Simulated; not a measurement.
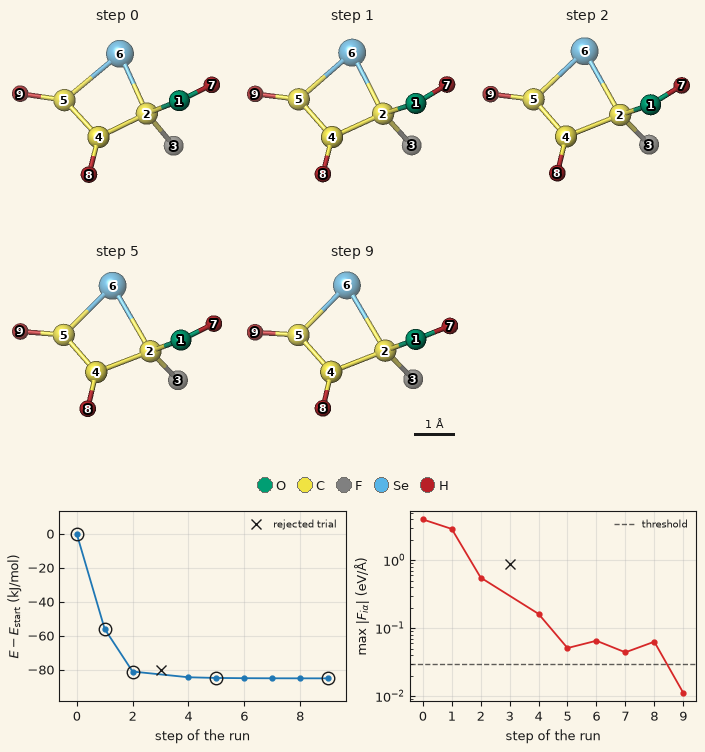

Frames of a relaxation of C$_{3}$H$_{3}$FOSe (coarse preliminary run), marked on the history of the run. Style: ball-and-stick. Shown at a tilt.

The start comes from a force field.

These are results of an electronic-structure code, RKS PBE-D4/def2-SVP, not measurements.

Input
```yaml
crystal:
  periodic: [false, false, false]
  atoms:
    - {symbol: O, position_ang: [1.481900, -1.005800, -0.126900]}
    - {symbol: C, position_ang: [0.427600, -0.043900, -0.471100]}
    - {symbol: F, position_ang: [0.293300, 0.129900, -1.854800]}
    - {symbol: C, position_ang: [-0.800400, -0.435500, 0.118100]}
    - {symbol: C, position_ang: [-1.009600, 0.678600, 0.896100]}
    - {symbol: Se, position_ang: [0.655100, 1.563000, 0.394000]}
    - {symbol: H, position_ang: [2.285400, -0.645200, -0.588000]}
    - {symbol: H, position_ang: [-1.461600, -1.302900, -0.030700]}
    - {symbol: H, position_ang: [-1.783300, 1.015500, 1.646200]}
basis:
  gaussian: {orbitals: def2-SVP}
hamiltonian: {xc: pbe, dispersion: d4}
relax: {f_tol: 0.03, max_steps: 200}
```

Launched with:
```bash
dft run in.yaml --threads 4 --pin off --events-out ev --progress --plain --max-ram 10444MiB
```

**Describe the path.**

After 8 accepted moves (9 points after the start) the energy has fallen by 85.0 kJ/mol. The largest force component goes from 4 to 0.011 eV/Å. The line search rejected the trial step at point 3 of the run, counted from 0. The atom that moves furthest after the best rigid fit is Se6 (0.26 Å). Largest moves by element: Se 0.26 Å, H 0.15 Å, F 0.14 Å, C 0.11 Å, O 0.09 Å. Near-neighbour distances that change, for instance: C2–Se6 1.839 → 2.142 Å, O1–C2 1.468 → 1.353 Å, C2–C4 1.417 → 1.504 Å, C5–Se6 1.951 → 1.915 Å. Bond angles that change, for instance: C4–C2–Se6 98.8° → 88.0°, C4–C5–Se6 95.3° → 102.6°, C2–C4–H8 133.0° → 125.8°. Cost: 5.5 s on 4 threads of AMD EPYC 9R45 96-Core (shared host). From step 0 to 1: Se6 moves most (0.10 Å), energy −56.0 kJ/mol. From step 1 to 2: Se6 moves most (0.08 Å), energy −25.1 kJ/mol. From step 2 to 5: H7 moves most (0.08 Å), energy −3.77 kJ/mol. From step 5 to 9: H7 moves most (0.07 Å), energy −0.24 kJ/mol.

| step | E − E(0), kJ/mol | largest force component, eV/Å | note |
| --- | --- | --- | --- |
| 0 | 0.00 | 3.9690 |  |
| 1 | -55.96 | 2.8746 |  |
| 2 | -81.03 | 0.5531 |  |
| 3 | -79.95 | 0.8692 | rejected |
| 4 | -84.40 | 0.1618 |  |
| 5 | -84.80 | 0.0509 |  |
| 6 | -84.94 | 0.0652 |  |
| 7 | -85.00 | 0.0440 |  |
| 8 | -85.02 | 0.0630 |  |
| 9 | -85.04 | 0.0112 |  |
